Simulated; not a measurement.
# ScSi₆Se₁₂: geometry relaxation (part 1 of 2)

ScSi₆Se₁₂ (19 atoms in the cell), computed with DFT PBE, scalar-relativistic, plane waves, PAW, no spin polarisation.

The structure was made by a generator, so it may or may not be a known phase. Figures and captions count atoms from 1; the log counts them from 0 in places.

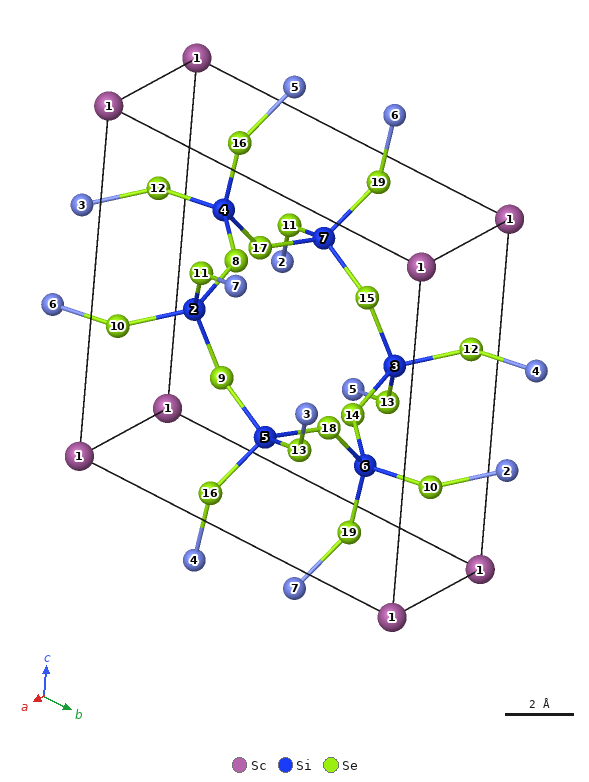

*The structure as given in the input (ball-and-stick view of the cell of the calculation, seen slightly off an axis; neighbours outside the cell are drawn fainter; atoms are numbered from 1 in the order of the input).*

## Input
```yaml
crystal:
  lattice:
    - [-6.1248690973, 6.1248690973, 6.1248690973]
    - [6.1248690973, -6.1248690973, 6.1248690973]
    - [6.1248690973, 6.1248690973, -6.1248690973]
  atoms:
    - { symbol: Sc, position: [0.0, 0.0, 0.0] }
    - { symbol: Si, position: [0.75, 0.25, 0.5] }
    - { symbol: Si, position: [0.25, 0.75, 0.5] }
    - { symbol: Si, position: [0.5, 0.25, 0.75] }
    - { symbol: Si, position: [0.75, 0.5, 0.25] }
    - { symbol: Si, position: [0.5, 0.75, 0.25] }
    - { symbol: Si, position: [0.25, 0.5, 0.75] }
    - { symbol: Se, position: [0.6730962526, 0.3461925053, 0.6730962526] }
    - { symbol: Se, position: [0.6538074947, 0.3269037474, 0.3269037474] }
    - { symbol: Se, position: [0.6730962526, 0.0, 0.3269037474] }
    - { symbol: Se, position: [0.0, 0.3269037474, 0.6730962526] }
    - { symbol: Se, position: [0.3269037474, 0.0, 0.6730962526] }
    - { symbol: Se, position: [0.0, 0.6730962526, 0.3269037474] }
    - { symbol: Se, position: [0.3269037474, 0.6538074947, 0.3269037474] }
    - { symbol: Se, position: [0.3461925053, 0.6730962526, 0.6730962526] }
    - { symbol: Se, position: [0.6730962526, 0.3269037474, 0.0] }
    - { symbol: Se, position: [0.3269037474, 0.3269037474, 0.6538074947] }
    - { symbol: Se, position: [0.6730962526, 0.6730962526, 0.3461925053] }
    - { symbol: Se, position: [0.3269037474, 0.6730962526, 0.0] }
basis:
  ecutwfc: 420
kpoints:
  mp_grid: { grid: [6, 6, 6] }
hamiltonian:
  xc: pbe
scf:
  occupations: { method: gaussian, width: 0.1 }
output:
  forces: true
  stress: true
  eigenvalues: true
  write_density: true
  write_potential: true
  elf: true
  volumetric_format: npy
relax:
  adjacent_minimum: "off"
  f_tol: 0.01
  max_steps: 80
  cell: { stress_tol: 0.05 }
```

Hardware: 1 thread of Arm Neoverse V1, 24 GiB of memory available, shared host.

Run as:
```bash
dft run input.yaml --threads 1 --pin off --max-ram 2560MiB --backend cpu --events-out ev --progress --plain --runs-dir out
```

## What the program printed
```
Engine: dft, aarch64-unknown-linux-gnu
Pseudopotentials: kind: paw
Pseudopotential: Sc, paw, valence charge 11, recommended cutoff 420 eV (normal), Sc.paw
Pseudopotential: Si, paw, valence charge 4, recommended cutoff 420 eV (normal), Si.paw
Pseudopotential: Se, paw, valence charge 16, recommended cutoff 420 eV (normal), Se.paw
Functional definition: PBE
  parameter kappa = 0.804
  parameter beta = 0.06672455060314922
  exchange = pbe_x(kappa = kappa, mu = beta*pi^2/3)
  correlation = pbe_c(beta = beta)
Crystal: 19 atoms, lattice volume = 919.074 Å³
Basis set: ecut = 420 eV, 17957 PW (Γ), exchange–correlation on 144×144×144 points (8 copies of the dense FFT grid, shifted against one another)
Bands: 137, of which v1, the nominal top of the filled ones, is band 114 counted from 1 (113 counted from 0)
Symmetry: 48 space group operations
Space group: Im-3m (ITA 229), of the structure as read, at distance tolerance 9.7e-5 Å
k-points: 16 of 216
Non-local potential: Sc, projectors of the file, l = 0: 3, l = 1: 2, l = 2: 3, l = 3: 1
Non-local potential: Si, projectors of the file, l = 0: 2, l = 1: 2, l = 2: 2
Non-local potential: Se, projectors of the file, l = 0: 2, l = 1: 2, l = 2: 3, l = 3: 1
PAW form: soft (Blöchl's): semilocal exchange-correlation on the pseudo side does not see the compensation charge
PAW one-centre angular grid: Sc, 590 points (default); XC on 64 Gauss nodes
PAW one-centre angular grid: Si, 110 points (default); XC on 64 Gauss nodes
PAW one-centre angular grid: Se, 590 points (default); XC on 64 Gauss nodes
Initial density: superposition of atomic densities (neutral atoms: chi_scale 0, normalization atom), corrected by the library's trained network
Initial wavefunctions: pseudopotential atomic-orbital guess
Functional: x = pbe(κ = 0.804, μ = 0.2195149727645171), c = pbe(β = 0.06672455060314922)
SCF iter   1: F=—  HF=-71578.399102 eV  |F-HF|=—  |Δ(HF+E_count)|=         —  Δρ=1.87e-2  dr2=2.43e1  ethr=1.77e-3  ⟨swp⟩=7.5  Hψ=8850  notcnv=0  defer=2
preconditioner: auto → LDOS  [metal: Δε(μ)=0.026 eV  Ē_g=8.326 eV  σ=0.100 eV  W_gap=0.15  n_scr=140 (ndim 8)  ℏωp=12.2 eV  f_vac=0.415  D(μ)=9.78/eV (n_scr^D=42)  β→1.0]
SCF iter   2: F=—  HF=-71653.560176 eV  |F-HF|=—  |Δ(HF+E_count)|=    7.52e1  Δρ=1.74e-1  dr2=7.97e2  ethr=1.77e-3  ⟨swp⟩=4.0  Hψ=5284  notcnv=0  defer=212  recentre
SCF iter   3: F=—  HF=-71577.579312 eV  |F-HF|=—  |Δ(HF+E_count)|=    7.60e1  Δρ=1.53e-2  dr2=6.91e0  ethr=1.77e-3  ⟨swp⟩=4.2  Hψ=5024  notcnv=0  defer=213
SCF iter   4: F=—  HF=-71576.851338 eV  |F-HF|=—  |Δ(HF+E_count)|=   7.28e-1  Δρ=1.32e-2  dr2=4.28e0  ethr=1.77e-3  ⟨swp⟩=2.4  Hψ=2663  notcnv=0  defer=195
SCF iter   5: F=—  HF=-71576.836273 eV  |F-HF|=—  |Δ(HF+E_count)|=   1.51e-2  Δρ=5.78e-3  dr2=1.49e0  ethr=1.77e-3  ⟨swp⟩=3.0  Hψ=2731  notcnv=0  defer=157
SCF iter   6: F=—  HF=-71576.767701 eV  |F-HF|=—  |Δ(HF+E_count)|=   6.86e-2  Δρ=3.95e-3  dr2=7.55e-1  ethr=6.54e-4  ⟨swp⟩=1.2  Hψ=2543  notcnv=0  defer=163
SCF iter   7: F=—  HF=-71576.727435 eV  |F-HF|=—  |Δ(HF+E_count)|=   4.03e-2  Δρ=2.84e-3  dr2=4.29e-1  ethr=3.33e-4  ⟨swp⟩=1.0  Hψ=1990  notcnv=0  defer=163
SCF iter   8: F=—  HF=-71576.677393 eV  |F-HF|=—  |Δ(HF+E_count)|=   5.00e-2  Δρ=1.79e-3  dr2=1.93e-1  ethr=1.89e-4  ⟨swp⟩=1.7  Hψ=2121  notcnv=0  defer=165
SCF iter   9: F=—  HF=-71576.662888 eV  |F-HF|=—  |Δ(HF+E_count)|=   1.45e-2  Δρ=1.83e-3  dr2=7.08e-2  ethr=8.49e-5  ⟨swp⟩=2.6  Hψ=2921  notcnv=0  defer=167
SCF iter  10: F=—  HF=-71576.671824 eV  |F-HF|=—  |Δ(HF+E_count)|=   8.94e-3  Δρ=1.90e-3  dr2=1.71e-1  ethr=3.12e-5  ⟨swp⟩=2.0  Hψ=2062  notcnv=0  defer=166  recentre
SCF iter  11: F=—  HF=-71576.663671 eV  |F-HF|=—  |Δ(HF+E_count)|=   8.15e-3  Δρ=2.45e-3  dr2=1.65e-1  ethr=3.12e-5  ⟨swp⟩=2.0  Hψ=2172  notcnv=0  defer=167
SCF iter  12: F=—  HF=-71576.661140 eV  |F-HF|=—  |Δ(HF+E_count)|=   2.53e-3  Δρ=1.28e-3  dr2=5.01e-2  ethr=3.12e-5  ⟨swp⟩=2.0  Hψ=2460  notcnv=0  defer=158
SCF iter  13: F=—  HF=-71576.668364 eV  |F-HF|=—  |Δ(HF+E_count)|=   7.22e-3  Δρ=2.20e-3  dr2=1.52e-1  ethr=2.21e-5  ⟨swp⟩=1.2  Hψ=2020  notcnv=0  defer=158  recentre
SCF iter  14: F=—  HF=-71576.659019 eV  |F-HF|=—  |Δ(HF+E_count)|=   9.34e-3  Δρ=2.67e-4  dr2=3.09e-4  ethr=2.21e-5  ⟨swp⟩=2.0  Hψ=2037  notcnv=0  defer=158
SCF iter  15: F=—  HF=-71576.659157 eV  |F-HF|=—  |Δ(HF+E_count)|=   1.38e-4  Δρ=3.03e-4  dr2=7.32e-4  ethr=1.36e-7  ⟨swp⟩=2.0  Hψ=2099  notcnv=0  defer=158
SCF iter  16: F=—  HF=-71576.659392 eV  |F-HF|=—  |Δ(HF+E_count)|=   2.36e-4  Δρ=2.44e-4  dr2=1.87e-4  ethr=1.36e-7  ⟨swp⟩=2.0  Hψ=3914  notcnv=0  defer=158
SCF iter  17: F=—  HF=-71576.659754 eV  |F-HF|=—  |Δ(HF+E_count)|=   3.62e-4  Δρ=3.08e-4  dr2=1.38e-3  ethr=8.24e-8  ⟨swp⟩=2.0  Hψ=3915  notcnv=0  defer=158  recentre
SCF iter  18: F=—  HF=-71576.659733 eV  |F-HF|=—  |Δ(HF+E_count)|=   2.05e-5  Δρ=3.15e-4  dr2=2.76e-3  ethr=8.24e-8  ⟨swp⟩=2.1  Hψ=2950  notcnv=0  defer=158
SCF iter  19: F=—  HF=-71576.660760 eV  |F-HF|=—  |Δ(HF+E_count)|=   1.03e-3  Δρ=1.00e-3  dr2=3.35e-2  ethr=8.24e-8  ⟨swp⟩=2.1  Hψ=3919  notcnv=0  defer=158  recentre
SCF iter  20: F=—  HF=-71576.661537 eV  |F-HF|=—  |Δ(HF+E_count)|=   7.77e-4  Δρ=1.34e-3  dr2=6.09e-2  ethr=8.24e-8  ⟨swp⟩=2.0  Hψ=2070  notcnv=0  defer=158
SCF iter  21: F=—  HF=-71576.659682 eV  |F-HF|=—  |Δ(HF+E_count)|=   1.86e-3  Δρ=2.57e-4  dr2=6.59e-4  ethr=8.24e-8  ⟨swp⟩=2.9  Hψ=3942  notcnv=0  defer=158
SCF iter  22: F=—  HF=-71576.659868 eV  |F-HF|=—  |Δ(HF+E_count)|=   1.86e-4  Δρ=3.70e-4  dr2=2.90e-3  ethr=8.24e-8  ⟨swp⟩=2.0  Hψ=4043  notcnv=0  defer=158  recentre
SCF iter  23: F=—  HF=-71576.659929 eV  |F-HF|=—  |Δ(HF+E_count)|=   6.09e-5  Δρ=3.50e-4  dr2=2.70e-3  ethr=8.24e-8  ⟨swp⟩=2.0  Hψ=2077  notcnv=0  defer=158
SCF iter  24: F=—  HF=-71576.659926 eV  |F-HF|=—  |Δ(HF+E_count)|=   2.78e-6  Δρ=8.12e-5  dr2=1.20e-4  ethr=8.24e-8  ⟨swp⟩=2.0  Hψ=3921  notcnv=0  defer=158
SCF iter  25: F=—  HF=-71576.659928 eV  |F-HF|=—  |Δ(HF+E_count)|=   2.63e-6  Δρ=6.31e-5  dr2=3.92e-5  ethr=5.29e-8  ⟨swp⟩=2.1  Hψ=3923  notcnv=0  defer=158
SCF iter  26: F=—  HF=-71576.659715 eV  |F-HF|=—  |Δ(HF+E_count)|=   2.13e-4  Δρ=1.39e-5  dr2=3.20e-6  ethr=1.73e-8  ⟨swp⟩=2.0  Hψ=3911  notcnv=0  defer=158
SCF iter  27: F=—  HF=-71576.659715 eV  |F-HF|=—  |Δ(HF+E_count)|=   3.09e-7  Δρ=1.19e-5  dr2=9.21e-7  ethr=1.41e-9  ⟨swp⟩=2.0  Hψ=3871  notcnv=0  defer=158
SCF iter  28: F=—  HF=-71576.659716 eV  |F-HF|=—  |Δ(HF+E_count)|=   4.17e-7  Δρ=3.36e-6  dr2=3.51e-7  ethr=4.06e-10  ⟨swp⟩=2.1  Hψ=3877  notcnv=0  defer=158
SCF iter  29: F=-71576.659716 eV  HF=-71576.659716 eV  |F-HF|=2.62e-10  |Δ(HF+E_count)|=   1.28e-9  Δρ=3.22e-7  dr2=1.16e-9  ethr=4.41e-11  ⟨swp⟩=15.1  Hψ=14449  notcnv=0
SCF 1 converged in 29 iterations: F = -71576.659716 eV  dr2 = 1.16e-9
  greatest PAW one-centre occupation: 1.000 electrons in one spin orbital (limit 2), on the Se atom at site 12 (counted from 0), in its partial waves of l = 2
relax step   1: F+E_penalty+E_count = -71576.65971569 eV  Δ(F+E_penalty+E_count) = +0.000e0 eV  max|allowed force component| = 2.052e-2 eV/Å  Δτ_max = 0.0000 Å  P = -0.014 GPa  Ω = 919.074 Å³  (29 SCF iters, dr2 threshold 1.00e-7 eV, accepted)
Crystal: 19 atoms, lattice volume = 916.121 Å³
Initial density: handed on by an earlier stage of this run
Initial wavefunctions: those handed on with the density
iter 1 solved again at ethr=1.19e-5 eV; its pass at ethr=3.10e-3 eV (dr2=2.70e-2 eV) is discarded
SCF iter   1: F=—  HF=-71576.662714 eV  |F-HF|=—  |Δ(HF+E_count)|=         —  Δρ=9.98e-4  dr2=2.69e-2  ethr=1.19e-5  ⟨swp⟩=1.1  Hψ=7894  notcnv=0
preconditioner: auto → LDOS  [metal: Δε(μ)=0.058 eV  Ē_g=7.986 eV  σ=0.100 eV  W_gap=0.30  n_scr=140 (ndim 8)  ℏωp=12.2 eV  f_vac=0.414  D(μ)=21.94/eV (n_scr^D=140)  β→1.0]
SCF iter   2: F=—  HF=-71576.661237 eV  |F-HF|=—  |Δ(HF+E_count)|=   1.48e-3  Δρ=9.78e-5  dr2=1.62e-4  ethr=1.19e-5  ⟨swp⟩=1.9  Hψ=2207  notcnv=0
SCF iter   3: F=—  HF=-71576.661473 eV  |F-HF|=—  |Δ(HF+E_count)|=   2.36e-4  Δρ=8.81e-5  dr2=1.77e-4  ethr=7.15e-8  ⟨swp⟩=2.0  Hψ=3032  notcnv=0
SCF iter   4: F=—  HF=-71576.661484 eV  |F-HF|=—  |Δ(HF+E_count)|=   1.10e-5  Δρ=3.10e-5  dr2=1.79e-5  ethr=7.15e-8  ⟨swp⟩=2.0  Hψ=2210  notcnv=0
SCF iter   5: F=—  HF=-71576.661269 eV  |F-HF|=—  |Δ(HF+E_count)|=   2.15e-4  Δρ=1.59e-5  dr2=5.72e-6  ethr=7.87e-9  ⟨swp⟩=2.0  Hψ=3113  notcnv=0
SCF iter   6: F=—  HF=-71576.661268 eV  |F-HF|=—  |Δ(HF+E_count)|=   7.81e-7  Δρ=5.20e-6  dr2=3.62e-7  ethr=2.52e-9  ⟨swp⟩=2.0  Hψ=2783  notcnv=0
SCF iter   7: F=—  HF=-71576.661268 eV  |F-HF|=—  |Δ(HF+E_count)|=   1.05e-7  Δρ=2.08e-6  dr2=3.13e-8  ethr=1.60e-10  ⟨swp⟩=2.0  Hψ=2888  notcnv=0
SCF iter   8: F=-71576.661268 eV  HF=-71576.661268 eV  |F-HF|=7.54e-9  |Δ(HF+E_count)|=   1.68e-8  Δρ=1.32e-6  dr2=1.53e-8  ethr=1.16e-11  ⟨swp⟩=9.2  Hψ=13355  notcnv=0
SCF 2 converged in 8 iterations: F = -71576.661268 eV  dr2 = 1.53e-8
relax step   2: F+E_penalty+E_count = -71576.66126793 eV  Δ(F+E_penalty+E_count) = -1.552e-3 eV  max|allowed force component| = 5.265e-3 eV/Å  Δτ_max = 0.0089 Å  P = -0.016 GPa  Ω = 916.121 Å³  energy of the carried Pulay correction = +1.215e-4 eV  (8 SCF iters, dr2 threshold 2.63e-8 eV, accepted)
Initial wavefunctions: pseudopotential atomic-orbital guess (no wavefunctions were taken with the density)
iter 1 solved again at ethr=1.63e-7 eV; its pass at ethr=3.10e-3 eV (dr2=3.70e-4 eV) is discarded
SCF iter   1: F=—  HF=-71576.661366 eV  |F-HF|=—  |Δ(HF+E_count)|=         —  Δρ=2.09e-6  dr2=2.43e-8  ethr=1.63e-7  ⟨swp⟩=3.6  Hψ=13868  notcnv=0
eigensolver tolerance schedule: the retry pair's looser diagonalisation over-reported the residual by 15206.77 of it (diagonalisation noise at 4.00 of the residual, at the tolerance the schedule requests for it); recorded, not acted on — ethr = c·dr2/N_el stays at c = 1.0e-1
preconditioner: auto → LDOS  [metal: Δε(μ)=0.069 eV  Ē_g=7.989 eV  σ=0.100 eV  W_gap=0.37  n_scr=140 (ndim 8)  ℏωp=12.2 eV  f_vac=0.415  D(μ)=21.61/eV (n_scr^D=140)  β→1.0]
SCF iter   2: F=—  HF=-71576.661152 eV  |F-HF|=—  |Δ(HF+E_count)|=   2.13e-4  Δρ=1.07e-6  dr2=9.71e-9  ethr=1.07e-11  ⟨swp⟩=3.9  Hψ=5220  notcnv=0
SCF iter   3: F=—  HF=-71576.661152 eV  |F-HF|=—  |Δ(HF+E_count)|=   1.92e-9  Δρ=8.82e-7  dr2=1.22e-8  ethr=4.28e-12  ⟨swp⟩=2.0  Hψ=3994  notcnv=0
SCF iter   4: F=—  HF=-71576.661152 eV  |F-HF|=—  |Δ(HF+E_count)|=  1.75e-10  Δρ=6.84e-7  dr2=7.77e-9  ethr=4.28e-12  ⟨swp⟩=2.0  Hψ=2783  notcnv=0
SCF iter   5: F=—  HF=-71576.661152 eV  |F-HF|=—  |Δ(HF+E_count)|=  1.16e-10  Δρ=3.52e-7  dr2=2.26e-9  ethr=3.42e-12  ⟨swp⟩=2.0  Hψ=2245  notcnv=0
SCF iter   6: F=-71576.661152 eV  HF=-71576.661152 eV  |F-HF|=2.18e-10  |Δ(HF+E_count)|=  1.75e-10  Δρ=1.18e-7  dr2=1.68e-10  ethr=1.00e-12  ⟨swp⟩=7.5  Hψ=12229  notcnv=0
SCF 3 converged in 6 iterations: F = -71576.661152 eV  dr2 = 1.68e-10
  greatest PAW one-centre occupation: 1.000 electrons in one spin orbital (limit 2), on the Se atom at site 14 (counted from 0), in its partial waves of l = 2
relax step   3: F+E_penalty+E_count = -71576.66115228 eV  Δ(F+E_penalty+E_count) = +1.157e-4 eV  max|allowed force component| = 5.264e-3 eV/Å  Δτ_max = 0.0000 Å  P = -0.016 GPa  Ω = 916.121 Å³  stress off target by 1.59e-2 GPa  SCF on the basis re-selected at this cell (its energy is not comparable with the rows above)  (6 SCF iters)
```

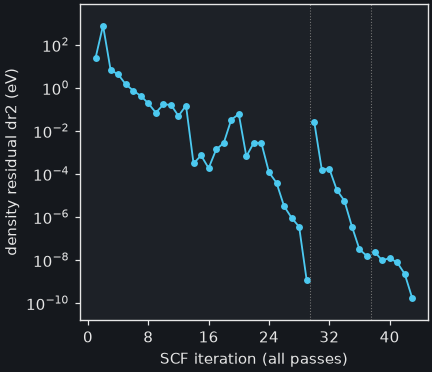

*Convergence of the self-consistent field: density residual dr2 against the SCF iteration. The dotted lines part the SCF passes of the relaxation: geometry steps, rejected trials and re-solves on a re-selected basis.*

The passes take 29, 8 and 6 iterations.

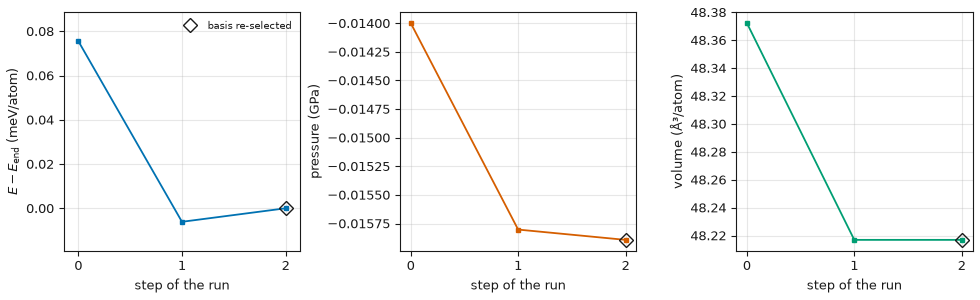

*Progress of the relaxation, step by step (the first geometry is step 0 here and step 1 in the log).*

Over 1 geometry step the energy falls by 0.1 meV per atom. Largest force component: 0.021 eV/Å at the start, 0.0053 eV/Å at the end. The pressure goes from −0.01 to −0.02 GPa. The largest moves relative to the cell, 0.009 Å, are those of 12 atoms (Se8, Se9, Se10, Se11 and others). Si and Sc stay in place. The volume changes by −0.3 %, with a = b = c 10.609 → 10.597 Å (−0.1 %). The space group stays Im-3m (No. 229). A last SCF at the same geometry on a re-selected plane-wave basis shifts the energy by +0.0 meV per atom. (Atoms are counted from 1 in the order of the input.)

```
basis re-selected at this cell: Δ(F+E_penalty+E_count) = +1.157e-4 eV, ΔP = -0.000 GPa vs the last step (what re-selecting the basis moved, of the pressure what is left beyond the Pulay correction that the steps carried, after the strain that the cell walked since its last selection, with what the two solves' SCF thresholds leave and, on support functions, any second-order correction that the steps lacked; it is no measure of the basis error at this ecutwfc). This SCF's stress stands 1.59e-2 GPa from its target on what of the cell is left free (relax.cell.stress_tol is 5.00e-2 GPa) and its largest allowed force component is 5.26e-3 eV/Å (relax.f_tol is 1.00e-2 eV/Å): within both
WARN: The input density's exchange-correlation potential varies sharply where the density is thin. Do not read a vacuum level from v_tot or v_xc, or from such a field of the output density. On a cell that repeats whose density bears no net charge and no dipole along the vacuum's axis use v_es (v_loc + v_h of the components); under efield.dipole_correction with no amplitude use v_es + v_field, which holds any external_charges[].barrier, or the levels of the report's work_function block, which leave it out; under a non-zero efield.amplitude the vacuum is tilted and has no level; on a cell that repeats and bears such a dipole with no correction it is tilted too, and efield.dipole_correction with no amplitude gives each side of its ramp a level where efield: is served; in a cell that repeats whose density bears a net charge (total_charge, or a fill off its count) it is curved and has none; of a slab under crystal.periodic whose density bears no net charge use v_es, which has a level on each side, short of where the two are joined; of another it falls or rises all the way out and has none; of a slab beside external_charges read slab_vacuum_level instead, which it has where they leave it neutral. The grid or the basis barely resolves most such structure, and the values can differ between equally converged runs; as a rule a tighter scf.convergence.dr2_threshold does not remove it. Where the density itself ripples (under the LDA too) a higher basis.ecutwfc lessens it. The files hold the spikes' plane waves up to the density's cutoff. Files: v_tot and the like, and their columns of v_z.tsv (output.write_potential); v_xc and the like, and their columns of v_comp_z.tsv (output.write_potential_components); where files of the output density stand in their place, no point of their own thin density is over the threshold below, and this is of outcome.potential() and, of a run that writes arrays (npy), the arrays of these names. Measured: with its Gaussian average of σ = 0.25 Å subtracted twice, the exchange-correlation potential is over 0.1 eV at 426 of the grid points where the equally averaged density (valence and model cores) is under 1e-3 e/Å³, and 1.82 eV at the most among them, at an averaged density of 8.7e-4 e/Å³. See output.write_potential in the manual, Limitations
SCF converged after 6 iterations
Free energy (F): -71576.661152 eV
Harris-Foulkes:  -71576.661152 eV  (|F-HF|=2.18e-10)
Internal energy: -71576.553146 eV  (E = F + TS)
E sigma→0 (E₀):  -71576.607149 eV
Entropy (-TS):   -0.108006 eV (-5.685 meV/atom)
Fermi energy:    1.674139 eV
--- Per-component energies (eV) ---
  E_band       = -6287.733502
  E_kinetic    = 1908.439685
  E_local      = -47552.515422  (includes V_loc(G=0)·N_el)
  E_nonlocal   = -6914.458815
  E_hartree    = 22670.632237
  E_xc         = -1673.750138
  E_vxc        = -1570.318851  (∫ρ·V_xc dr)
  E_paw        = -26964.317887  (= ΣΔE_a)
  E_vpaw       = 2499.864236  (= ΣTr[D̂ρ^β])
  E_aug_tail   = -0.006978  (compensation charges beyond the density's cutoff)
  E_ewald      = -13050.575828
  E_smearing   = -0.108006  (= −TS)
  E_closure    = 0.000000  (closes the sum)
  Σ components = -71576.661152   (vs F -71576.661152, Δ=0.00e0)
```

Run time: the PBE cell relaxation behind this (19 atoms in its input) took 13 min (wall time) on one thread of Arm Neoverse V1. The machine was shared, and the program was a development build.
